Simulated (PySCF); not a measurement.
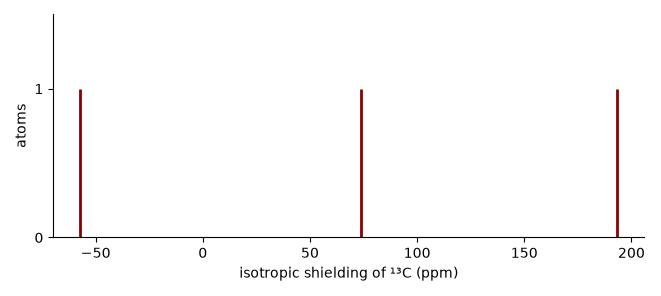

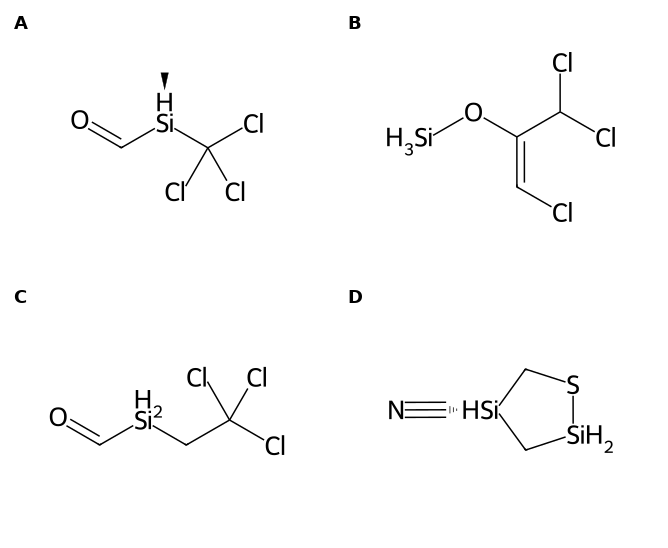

The sticks are computed shieldings of one of the molecules, for one fixed geometry (GFN2-xTB) with near-equal lines merged to their mean. Low shielding means a high chemical shift. Method: GIAO PBE0/pcSseg-1 NMR shielding, non-relativistic, gas phase (PySCF 2.14.0).

Which molecule gives this pattern?

A, `C[Si@H](C=O)C(Cl)(Cl)Cl`. Its 3 C atoms give lines at −57.3, 73.8, 193.4 ppm.

The geometry is semi-empirical. Around Si such bond lengths and angles can be off by a tenth of an ångström or more and by several degrees, and values that hang on the shape move with them.

Run times: 4 timed runs behind this (PBE0/pcSseg-1 NMR shielding; inputs of 13 to 14 atoms) took 30 to 32 s of wall time each, on one thread of Arm Neoverse V2. The hosts were shared with other jobs, which can slow a run.
